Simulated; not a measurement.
# Bands of ZrSe₂ along high-symmetry lines

Two layers of ZrSe₂; a = 3.713 Å in the plane. The plot shows bands calculated with the LDA functional (a plane-wave cutoff of 420 eV and 6 × 6 × 1 k-points). Dots are the computed points. Zero is the top of the valence band.

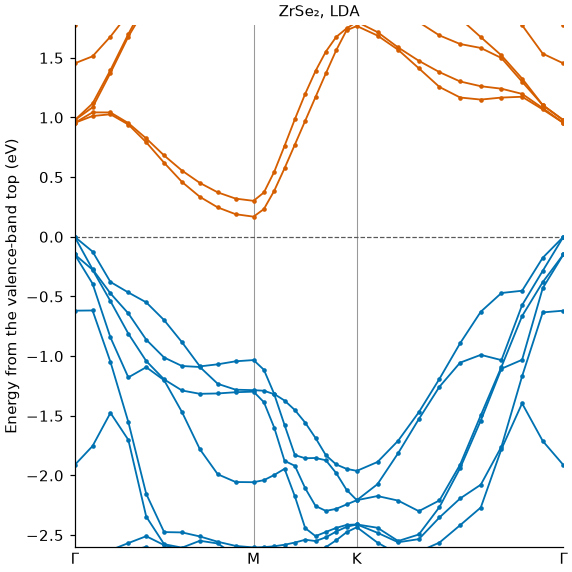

On the lines shown, the highest filled state is at Γ, the lowest empty one at M. The gap between them is 0.17 eV and indirect; the smallest vertical gap is 0.95 eV, at Γ. LDA as a rule gives too small a gap, so the measured one is probably larger. The run leaves out spin–orbit coupling, which splits some of these bands by up to a few tenths of an eV.

| point | highest filled (eV) | lowest empty (eV) | difference (eV) |
| --- | --- | --- | --- |
| Γ | 0.00 | 0.95 | 0.95 |
| M | −1.03 | 0.17 | 1.20 |
| K | −1.96 | 1.77 | 3.73 |

The run (SCF and bands, LDA, ZrSe2, 6 atoms, k-mesh 6×6×1, cutoff 420 eV) took 7.1 s on 4 threads of Arm Neoverse V2, shared host.
